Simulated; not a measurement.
## What other settings do to the phonons of AlBP2 (built on the sites of a database entry of BP)

Aim: a phonon run on AlBP2 (built on the sites of a database entry of BP) at the usual settings, then tests of other inputs against it.

Calculated with an electronic-structure code; DFT PBEsol, scalar-relativistic, plane waves, norm-conserving pseudopotentials.

The structure was built from a prototype and need not be the compound's stable phase.

### 1. The starting structure

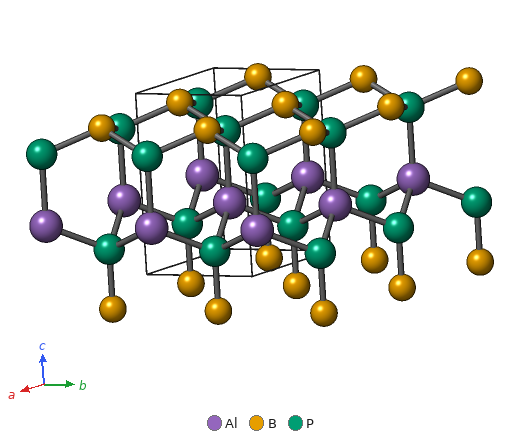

The cell as given, from a free direction (aluminium purple, boron orange, phosphorus teal). 3×3×1 cells are drawn. Some periodic images of atoms are drawn too.

### 2. Modes at Γ

The cell comes from relaxations at this level that are not shown. The zone centre comes first: it holds the modes that light can see, as far as symmetry allows. The response to a homogeneous field gives the Born charges and the dielectric tensor.

The input, input.yaml:

```yaml
crystal:
  lattice:
    - [3.4872035815, 2.9296e-06, 0.0]
    - [-1.7436043278, 3.0200054249, 0.0]
    - [0.0, 0.0, 5.9898400122]
  atoms:
    - { symbol: Al, position: [0.6666666667, 0.3333333333, 0.5068462916] }
    - { symbol: B, position: [0.3333333333, 0.6666666667, 0.0049608715] }
    - { symbol: P, position: [0.6666666667, 0.3333333333, 0.9031568127] }
    - { symbol: P, position: [0.3333333333, 0.6666666667, 0.3350360242] }
kpoints:
  mp_grid: { grid: [12, 12, 6] }
hamiltonian:
  xc: pbesol
  pseudopotentials: { kind: nc }
scf:
  occupations: { method: fixed }
output:
  eigenvalues: true
phonons:
  method: dfpt
  dielectric: true
  rigid_motions: translations
```

Command:

```bash
dft run input.yaml --threads 4 --pin off --max-ram 7168MiB --backend cpu --events-out ev --progress --plain --runs-dir out
```

Numbers of over 12 decimals in the logs are rounded to 6 here.

Log:

```text
Engine: dft, aarch64-unknown-linux-gnu
Pseudopotentials: kind: nc
Pseudopotential: Al, nc, valence charge 3, recommended cutoff 544.227725 eV (normal), Al.nc.paw (PseudoDojo's, or run here from an input of PseudoDojo's: the run reads no file of this project's for it)
Pseudopotential: B, nc, valence charge 3, recommended cutoff 1034.032677 eV (normal), B.nc.paw (PseudoDojo's, or run here from an input of PseudoDojo's: the run reads no file of this project's for it)
Pseudopotential: P, nc, valence charge 5, recommended cutoff 598.650497 eV (normal), P.nc.paw (PseudoDojo's, or run here from an input of PseudoDojo's: the run reads no file of this project's for it)
Functional definition: PBEsol
  exchange = pbesol_x
  correlation = pbesol_c
Crystal: 4 atoms, lattice volume = 63.081 Å³
Basis set: ecut = 1034.032677 eV, 4729 PW (Γ), exchange–correlation on 80×80×128 points (8 copies of the dense FFT grid, shifted against one another)
Bands: 12, of which v1, the nominal top of the filled ones, is band 8 counted from 1 (7 counted from 0)
Symmetry: 6 space group operations
k-points: 242 of 864 (irreducible under 2 space group operations, time reversal used)
Non-local potential: Al, projectors of the file, l = 0: 2, l = 1: 2, l = 2: 2
Non-local potential: B, projectors of the file, l = 0: 2, l = 1: 2
Non-local potential: P, projectors of the file, l = 0: 2, l = 1: 2, l = 2: 2
Initial density: superposition of atomic densities (chi_scale 0.1, normalization cell, long waves kept (reshape's long-wave potential 0.06 eV rms))
Initial wavefunctions: pseudopotential atomic-orbital guess
Functional: x = pbesol(κ = 0.804, μ = 0.123457), c = pbesol(β = 0.046)
SCF iter   1: F=—  HF=-521.359076 eV  |F-HF|=—  |Δ(HF+E_count)|=         —  Δρ=5.71e-2  dr2=2.59e0  ethr=3.10e-3  ⟨swp⟩=5.2  Hψ=17791  notcnv=0  defer=402
preconditioner: auto → none  [insulator: Δε(μ)=1.211 eV  Ē_g=9.336 eV  n_scr=10 (ndim 8)  ℏωp=18.7 eV  f_vac=0.000  ε∞_Penn≈5.0]
SCF iter   2: F=—  HF=-520.603712 eV  |F-HF|=—  |Δ(HF+E_count)|=   7.55e-1  Δρ=2.28e-2  dr2=3.76e-1  ethr=3.10e-3  ⟨swp⟩=3.4  Hψ=8330  notcnv=0  defer=367
SCF iter   3: F=—  HF=-520.538903 eV  |F-HF|=—  |Δ(HF+E_count)|=   6.48e-2  Δρ=1.08e-2  dr2=1.40e-1  ethr=2.35e-3  ⟨swp⟩=3.4  Hψ=6002  notcnv=0  defer=466
SCF iter   4: F=—  HF=-520.511686 eV  |F-HF|=—  |Δ(HF+E_count)|=   2.72e-2  Δρ=3.98e-3  dr2=2.24e-2  ethr=8.73e-4  ⟨swp⟩=3.0  Hψ=5211  notcnv=0  defer=481
SCF iter   5: F=—  HF=-520.507061 eV  |F-HF|=—  |Δ(HF+E_count)|=   4.63e-3  Δρ=1.43e-3  dr2=7.93e-4  ethr=1.40e-4  ⟨swp⟩=3.1  Hψ=4824  notcnv=0  defer=482
SCF iter   6: F=—  HF=-520.506977 eV  |F-HF|=—  |Δ(HF+E_count)|=   8.38e-5  Δρ=3.57e-4  dr2=5.60e-5  ethr=4.96e-6  ⟨swp⟩=2.3  Hψ=4692  notcnv=0  defer=482
SCF iter   7: F=—  HF=-520.506972 eV  |F-HF|=—  |Δ(HF+E_count)|=   4.90e-6  Δρ=6.14e-5  dr2=1.54e-6  ethr=3.50e-7  ⟨swp⟩=2.6  Hψ=4674  notcnv=0  defer=482
SCF iter   8: F=—  HF=-520.506994 eV  |F-HF|=—  |Δ(HF+E_count)|=   2.19e-5  Δρ=1.83e-5  dr2=1.08e-7  ethr=9.59e-9  ⟨swp⟩=2.5  Hψ=4937  notcnv=0  defer=464
SCF iter   9: F=—  HF=-520.506994 eV  |F-HF|=—  |Δ(HF+E_count)|=   7.42e-8  Δρ=3.03e-6  dr2=4.24e-9  ethr=6.77e-10  ⟨swp⟩=2.6  Hψ=4992  notcnv=0  defer=464
SCF iter  10: F=—  HF=-520.506994 eV  |F-HF|=—  |Δ(HF+E_count)|=   2.14e-9  Δρ=5.13e-7  dr2=1.34e-10  ethr=2.65e-11  ⟨swp⟩=2.6  Hψ=5072  notcnv=0  defer=464
SCF iter  11: F=-520.506994 eV  HF=-520.506994 eV  |F-HF|=1.36e-12  |Δ(HF+E_count)|=  1.12e-10  Δρ=8.84e-8  dr2=5.19e-12  ethr=1.00e-12  ⟨swp⟩=10.5  Hψ=24448  notcnv=0
SCF 1 converged in 11 iterations: F = -520.506994 eV  dr2 = 5.19e-12
NSCF: frozen V_eff on 110 k-points
DFPT response loops at Γ: preconditioner auto → Resta (q_TF=auto, 2.171 Å⁻¹)  ε∞=13.8 (no band partly filled); β = 1.00, the filter's whole step (`scf.mixing.beta` (0.50) is not read by the response loops at its default; to damp them type it under 1.00, their step now; it binds the ground state too); Broyden in place of MSR1
── the response to a field inside a basis, on 12×12×6 k-points: an SCF that follows is theirs, and a resumed run solves both again ──
Bands: 9, of which v1, the nominal top of the filled ones, is band 8 counted from 1 (7 counted from 0)
k-points: 234 of 864 (irreducible under 2 space group operations, time reversal used)
Initial density: handed on by an earlier stage of this run
Initial wavefunctions: pseudopotential atomic-orbital guess (no wavefunctions were taken with the density)
Eigensolver: Dense (234 Hₖ)
SCF iter   1: F=—  HF=-520.504848 eV  |F-HF|=—  |Δ(HF+E_count)|=         —  Δρ=4.76e-5  dr2=3.37e-7  ethr=1.00e-1
preconditioner: auto → none  [insulator: Δε(μ)=0.417 eV  Ē_g=7.588 eV  n_scr=10 (ndim 8)  ℏωp=18.7 eV  f_vac=0.000  ε∞_Penn≈7.1]
SCF iter   2: F=-520.504849 eV  HF=-520.504849 eV  |F-HF|=1.47e-7  |Δ(HF+E_count)|=   4.33e-7  Δρ=2.37e-5  dr2=7.79e-8  ethr=2.11e-9
SCF 1 converged in 2 iterations: F = -520.504849 eV  dr2 = 7.79e-8
DFPT response loops at Γ: preconditioner auto → Resta (q_TF=auto, 2.171 Å⁻¹)  ε∞=12.0 (no band partly filled); β = 1.00, the filter's whole step (`scf.mixing.beta` (0.50) is not read by the response loops at its default; to damp them type it under 1.00, their step now; it binds the ground state too); Broyden in place of MSR1
WARN: field response: ε∞ stands inside a basis, on 12×12×6 points; the force constants stand on the 12×12×6 k-mesh, whose period is 12.12 times the interband length at k = (0.0000, 0.0000, 0.0000), direct gap 1.212 eV, under 14: take them and everything formed from them as unconverged, and compare with a denser kpoints.mp_grid
SCF converged after 11 iterations
Free energy (F): -520.506994 eV
Harris-Foulkes:  -520.506994 eV  (|F-HF|=1.36e-12)
Internal energy: -520.506994 eV  (E = F + TS)
E sigma→0 (E₀):  -520.506994 eV
Fermi energy:    7.665254 eV
--- Per-component energies (eV) ---
  E_band       = 22.570242
  E_kinetic    = 214.037437
  E_local      = -172.405367  (includes V_loc(G=0)·N_el)
  E_nonlocal   = 71.483997
  E_hartree    = 49.966224
  E_xc         = -173.848634
  E_vxc        = -190.478271  (∫ρ·V_xc dr)
  E_ewald      = -509.740651
  E_smearing   = -0.000000  (= −TS)
  E_closure    = 0.000000  (closes the sum)
  Σ components = -520.506994   (vs F -520.506994, Δ=0.00e0)
--- Band table (eV; the first three rows and the last of 242) ---
  k-point 0: bands = [... 4 lower, 5.2218, 6.4317, 7.6653, 7.6653, 8.8772, 9.6736, 10.1772, 10.1772]
  k-point 1: bands = [... 4 lower, 5.2453, 5.6250, 7.5922, 7.5922, 8.9686, 10.1237, 10.2414, 10.2414]
  k-point 2: bands = [... 4 lower, 5.2955, 5.2955, 7.4493, 7.4493, 9.0755, 10.3775, 10.3775, 10.5175]
  k-point 241: bands = [... 4 lower, 2.2030, 3.6625, 3.9945, 5.2191, 9.0750, 10.5161, 11.3999, 11.8973]
--- Phonons (Γ-DFPT): 8 representative perturbations + reference, on 242 of 864 k-points (Σ response iterations 24) ---
  k mesh reduced under 2 symmetry operations, with k and −k counted as one. Each operation leaves every solved perturbation unchanged. A smaller set is not considered because the run solves the response to a homogeneous field
  ASR residual: 3.034e-5 → 0.000e0 eV/Å²; symmetrization residual: 2.941e-5 eV/Å²
  ASR residual per site (eV/Å²): 1.42e-5 3.03e-5 2.92e-5 2.83e-5
  Γ frequencies (cm⁻¹): 0.00 0.00 0.00 120.23 120.23 434.15 481.42 481.42 483.46 582.96 582.96 695.04
  ε∞ (high-frequency dielectric tensor):
        9.868731    -0.000000    -0.000000
       -0.000000     9.868731     0.000000
       -0.000000     0.000000    10.580021
  ε⁰ (static dielectric tensor: ions relaxed, cell fixed):
       10.766576    -0.000000    -0.000000
       -0.000000    10.766576     0.000000
       -0.000000     0.000000    11.713651
  ε⁰ − ε∞ (ionic part):
        0.897845    -0.000000     0.000000
       -0.000000     0.897845     0.000000
        0.000000     0.000000     1.133630
  softest optical mode at Γ: 120.23 cm⁻¹; the repairs (sum rule, projections) moved no ω² at Γ by more than (3.11 cm⁻¹)²
  Born effective charges Z* (e; rows j = field, columns β = displacement):
    site 0:
         1.83459   -0.00000   -0.00000
        -0.00000    1.83459    0.00000
        -0.00000    0.00000    2.18730
    site 1:
         0.57457   -0.00000   -0.00000
         0.00000    0.57457   -0.00000
         0.00000   -0.00000    0.66862
    site 2:
        -0.74373    0.00000    0.00000
         0.00000   -0.74373   -0.00000
         0.00000   -0.00000   -0.53148
    site 3:
        -1.66544    0.00000   -0.00000
         0.00000   -1.66544    0.00000
        -0.00000    0.00000   -2.32445
  Z* charge neutrality: 4.367e-3 e pre-enforcement
  solved inside a basis spanned on kpoints, on 12×12×6 k-points, its susceptibility summed on 16×16×8: ε∞ is read to err by 5.6e-2, Z* by 2.0e-2 e (field_mesh: kpoints solves on kpoints); Z* is corrected for what the basis lacks
  optical modes at Γ without the LO–TO term, one row a degenerate level:
      ω (cm⁻¹)  modes    IR ((D/Å)²/amu)
        120.23      2             0.0865
        434.15      1             0.8323
        481.42      2             8.5345
        483.46      1             5.2646
        582.96      2             3.4998
        695.04      1             3.1829
  optical modes at Γ + LO–TO along q̂ = [1.0000, 0.0000, 0.0000]:
      ω (cm⁻¹)  modes    IR ((D/Å)²/amu)
        120.23      1             0.0433
        120.79      1             0.0367
        434.15      1             0.8323
        481.42      1             4.2673
        483.46      1             5.2646
        495.50      1             3.7442
        582.96      1             1.7499
        588.82      1             2.2795
        695.04      1             3.1829
  optical modes at Γ + LO–TO along q̂ = [0.0000, 1.0000, 0.0000]:
      ω (cm⁻¹)  modes    IR ((D/Å)²/amu)
        120.23      1             0.0433
        120.79      1             0.0367
        434.15      1             0.8323
        481.42      1             4.2673
        483.46      1             5.2646
        495.50      1             3.7442
        582.96      1             1.7499
        588.82      1             2.2795
        695.04      1             3.1829
  optical modes at Γ + LO–TO along q̂ = [0.0000, 0.0000, 1.0000]:
      ω (cm⁻¹)  modes    IR ((D/Å)²/amu)
        120.23      2             0.0865
        436.30      1             0.4064
        481.42      2             8.5345
        500.54      1             5.1789
        582.96      2             3.4998
        702.90      1             3.6945
```

The job ended after 5.4 min (4 threads of Arm Neoverse N1, shared host; peak memory 3.2 GiB; 21 min of CPU time).

The column dr2 measures how far the density is from self-consistency, as an energy; F and HF (Harris–Foulkes) agree once it is small.

Numbers from this step:

```
gap on the k-mesh                                       : 0.3148 eV
volume per atom                                         : 15.77 Å³
sum-rule residual before enforcement                    : 3.03e-5 eV/Å²
miss of the charge sum rule                             : 0.004367 e
estimated error of the dielectric tensor                : 0.05643
estimated error of the Born charges                     : 0.02003 e
point group                                             : 3m
highest optical mode at the zone centre (no LO-TO term) : 695.0 cm⁻¹
lowest optical zone-centre mode                         : 120.2 cm⁻¹
mean high-frequency dielectric constant                 : 10.11
largest Born charge (third of the trace)                : 1.952 e
mean static dielectric constant                         : 11.08
top of the zone-centre spectrum with the field          : 702.9 cm⁻¹
```

Without the LO-TO term. Patterns of degenerate modes are one choice out of their space. Modes at Γ, with each element's share of the kinetic energy:

```
mode  frequency (cm⁻¹)  symmetry  Al %  B %  P %
   1               0.0  acoustic    27   11   62
   2               0.0  acoustic    27   11   62
   3               0.0  acoustic    27   11   62
   4             120.2         E    20   13   68
   5             120.2         E    20   13   68
   6             434.1        A1     0    0  100
   7             481.4         E    53    1   46
   8             481.4         E    53    1   46
   9             483.5        A1    73    7   21
  10             583.0         E     1   75   24
  11             583.0         E     1   75   24
  12             695.0        A1     0   82   17
```

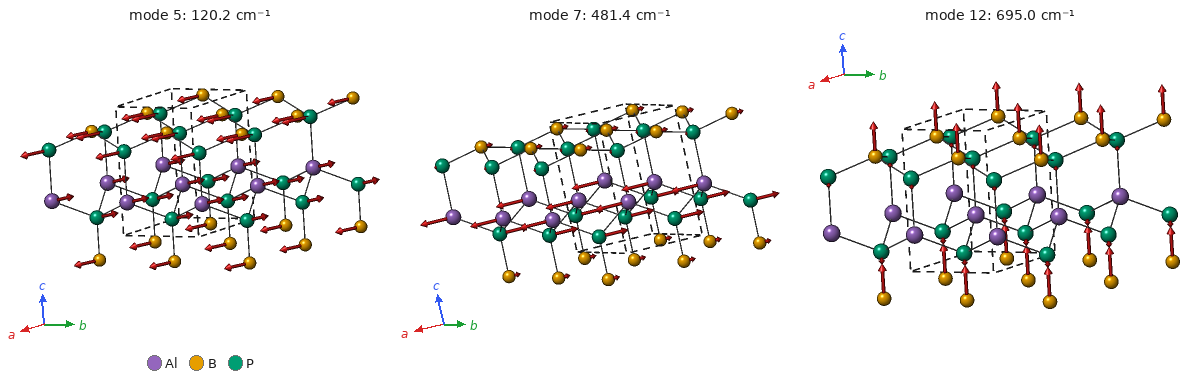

Displacement patterns of modes 5, 7 and 12 at Γ; arrows are exaggerated. 3×3×1 cells are drawn. Some periodic images of atoms are drawn too.

Before it was imposed, the acoustic sum rule was missed by 3.0e-5 eV/Å² and the charge sum rule by 0.0044 e. Small misses are needed for a sound result but don't prove that mesh and cutoff are converged. The lowest optical mode is real, 120 cm⁻¹.

The log warns of the k mesh: “the force constants stand on the 12×12×6 k-mesh, whose period is 12.12 times the interband length at k = (0.0000, 0.0000, 0.0000), direct gap 1.212 eV, under 14: take them and everything formed from them as unconverged”.

### 3. The dispersion

The mesh has a single point along some directions, so zone-edge points there are not solved. Linear response on a 2×2×1 q mesh gives force constants as far as a supercell of that size would, and the tensors from the zone-centre run are typed in so that the long-range dipole term is interpolated apart.

input.yaml, the sections that differ from step 2:

```yaml
phonons:
  method: dfpt
  qmesh: [2, 2, 1]
  temperatures: { t_max: 1000, t_step: 50 }
  qpath:
    path:
      - [[0.0, 0.0, 0.0], [0.5, 0.0, 0.0], [0.33333333, 0.33333333, 0.0], [0.0, 0.0, 0.0], [0.0, 0.0, 0.5], [0.5, 0.0, 0.5], [0.33333333, 0.33333333, 0.5], [0.0, 0.0, 0.5]]
      - [[0.5, 0.0, 0.5], [0.5, 0.0, 0.0]]
      - [[0.33333333, 0.33333333, 0.5], [0.33333333, 0.33333333, 0.0]]
    npoints: 10
  non_analytic_term:
    high_frequency_dielectric_tensor: [[9.8687, 0.0, 0.0], [0.0, 9.8687, 0.0], [0.0, 0.0, 10.58]]
    born_effective_charges:
      - { species: Al, tensor: [[1.8346, 0.0, 0.0], [0.0, 1.8346, 0.0], [0.0, 0.0, 2.1873]] }
      - { species: B, tensor: [[0.5746, 0.0, 0.0], [0.0, 0.5746, 0.0], [0.0, 0.0, 0.6686]] }
      - { species: P, tensor: [[-0.7437, 0.0, 0.0], [0.0, -0.7437, 0.0], [0.0, 0.0, -0.5315]] }
      - { species: P, tensor: [[-1.6654, 0.0, 0.0], [0.0, -1.6654, 0.0], [0.0, 0.0, -2.3244]] }
    source: "zone-centre run at this cell"
# crystal, kpoints, hamiltonian, scf, output: as in step 2
```

Log:

```text
Warning: phonons: the dynamical matrix that this run interpolates holds no multipole term above the dipole-dipole one, and a site of this crystal is no centre of inversion, so its interpolated transverse optical and acoustic branches and sound speeds can stay off near Gamma, and the density of states and the thermodynamics with them. What a run solves at a wave vector of phonons.qpoints, Gamma apart, where the deck admits one, is free of this, and under fd what a larger phonons.supercell samples
[...]
Crystal: 4 atoms, lattice volume = 63.081 Å³
Basis set: ecut = 1034.032677 eV, 4729 PW (Γ), exchange–correlation on 80×80×128 points (8 copies of the dense FFT grid, shifted against one another)
Bands: 12, of which v1, the nominal top of the filled ones, is band 8 counted from 1 (7 counted from 0)
Symmetry: 6 space group operations
k-points: 100 of 864 (time reversal used)
[...]
SCF iter   1: F=—  HF=-521.359086 eV  |F-HF|=—  |Δ(HF+E_count)|=         —  Δρ=5.71e-2  dr2=2.59e0  ethr=3.10e-3  ⟨swp⟩=5.1  Hψ=7366  notcnv=0  defer=162
[...]
SCF iter  11: F=-520.506994 eV  HF=-520.506994 eV  |F-HF|=1.25e-12  |Δ(HF+E_count)|=  1.12e-10  Δρ=8.87e-8  dr2=5.27e-12  ethr=1.00e-12  ⟨swp⟩=10.5  Hψ=10038  notcnv=0
SCF 1 converged in 11 iterations: F = -520.506994 eV  dr2 = 5.27e-12
NSCF: frozen V_eff on 100 k-points
[...]
DFPT response loops at q = (0, 0, 0) (fractional): preconditioner auto → Resta (q_TF=auto, 2.171 Å⁻¹)  ε∞=13.8 (no band partly filled); β = 1.00, the filter's whole step (`scf.mixing.beta` (0.50) is not read by the response loops at its default; to damp them type it under 1.00, their step now; it binds the ground state too); Broyden in place of MSR1
[...]
SCF converged after 11 iterations
Free energy (F): -520.506994 eV
[...]
Internal energy: -520.506994 eV  (E = F + TS)
E sigma→0 (E₀):  -520.506994 eV
Fermi energy:    7.665254 eV
[...]
--- Band table (eV; the first three rows and the last of 100) ---
  k-point 0: bands = [... 4 lower, 5.2218, 6.4317, 7.6653, 7.6653, 8.8772, 9.6736, 10.1772, 10.1772]
  k-point 1: bands = [... 4 lower, 5.2453, 5.6250, 7.5922, 7.5922, 8.9686, 10.1237, 10.2414, 10.2414]
  k-point 2: bands = [... 4 lower, 5.2955, 5.2955, 7.4493, 7.4493, 9.0755, 10.3775, 10.3775, 10.5175]
  k-point 99: bands = [... 4 lower, 1.4680, 2.9239, 4.2275, 5.3693, 9.4006, 10.0100, 10.6403, 11.7950]
--- Phonons (Γ-DFPT): 8 representative perturbations + reference (Σ response iterations 21) ---
  ASR residual: 3.438e-5 → 0.000e0 eV/Å²; symmetrization residual: 7.741e-7 eV/Å²
  ASR residual per site (eV/Å²): 1.24e-5 3.44e-5 2.15e-5 2.69e-5
[...]
--- Phonons (arbitrary-q DFPT): 2 irreducible q on the 2×2×1 mesh ---
  q = [0.0000, 0.0000, 0.0000] (star 1, of the zone-centre solve; hermiticity 4.01e-8, symmetrization 2.01e-8): -0.00 -0.00 0.00 120.23 120.23 434.15 481.42 481.42 483.46 582.96 582.96 695.04
  q = [0.0000, -0.5000, 0.0000] (star 3, 12 solved perturbations in 4456 linear systems a pass and spin channel, the states on 436 of 864 k-point pairs; hermiticity 2.51e-7, symmetrization 4.47e-8, the responses' own estimated error 2.8e-5 eV/Å²): 78.10 201.34 226.21 227.55 341.57 370.83 463.35 477.04 512.43 517.49 542.70 654.18
  sum rule: each row above includes the acoustic sum rule's correction from the zone centre's row sums; it moved no ω² by more than (0.93 cm⁻¹)²
  mesh force constants: q→R imaginary residual 1.39e-17; ASR residual 3.438e-5 → 0.000e0 eV/Å²; symmetrization residual 8.882e-15 eV/Å²
  interpolated dispersion: 94 rows × 12 modes
  density of states and harmonic sums: on the 20×20×11 q-mesh, interpolated from the force constants of a 2×2×1 supercell (with the dipole–dipole term of supplied tensors)
  largest difference from the sums on the solved wave vectors: F 1.11e-1 eV, S 1.76e-4 and C_V 6.45e-5 eV/K
  zero-point energy: 0.281621 eV/cell   skipped modes (ω ≤ 0): 3   left out of the sums: 5.68e-5 of the cell's modes: C_V's classical limit lies that fraction below 3 k_B per atom; for a crystal, a wire or a layer, F and S can be off by more, and a phonons.interpolated_qmesh denser along its periods is the remedy for the sampling
```

The job ended after 8.2 min (4 threads; peak memory 2.6 GiB; 32 min of CPU time).

This step gave:

```yaml
sum_rule_residual_before_enforcement: 3.44e-5 eV/Å²
lowest_mode_on_the_q_mesh_acoustic_modes_at_gamma_apart: 78.1 cm⁻¹
highest_frequency_at_a_solved_wavevector_no_lo_to_term_at_gamma: 695.0 cm⁻¹
```

Frequencies (cm⁻¹) solved at each irreducible wavevector; negative means imaginary. Frequencies by wavevector, by row:

```
q in reciprocal lattice units  star  mode 1  mode 2  mode 3  mode 4  mode 10  mode 11  mode 12
                        0 0 0     1       0       0       0   120.2      583      583      695
                     0 -0.5 0     3    78.1   201.3   226.2   227.6    517.5    542.7    654.2
```

Symmetry leaves 2 wavevectors to solve. The lowest mode among them, the acoustic zeros apart, lies at q = (0, -0.5, 0) and is real, 78.1 cm⁻¹.

[end of part 1 of 2]

[Logs are printed without paths, hosts, clocks, repeated set-up lines and the standing remarks that a program may print on its own settings, such as how far it seeks lower states.]

[Hosts, paths, dates, database ids (printed as entryN), source tags and the programs' standing remarks are cut or masked in the printed files.]
